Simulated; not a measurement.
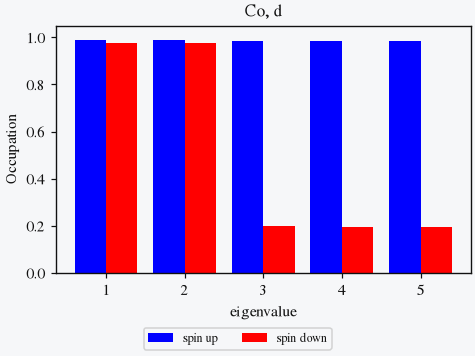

Eigenvalues of the local occupation matrix of the d shell (Löwdin-orthogonalised atomic projectors).

System: Be$_{11}$CoS$_{12}$ (defect cell), 24 atoms in the cell.

DFT with r2SCAN, PAW plane waves, Ueff = 3.24 eV on Co d, spin-polarised, 3×3×2 k mesh, 500 eV cutoff.

How many states of the shell are filled, counting eigenvalues over 0.6?

Counting eigenvalues over 0.6 as filled, Co has 7 filled d states (d⁷), 5 up and 2 down, high spin; the eigenvalues sum to 7.5. The small eigenvalues come from mixing with neighbours' orbitals.

Timing: the run behind this (24 atoms in its input) needed 2.3 min on 4 threads (processor not recorded). The program was a development build.
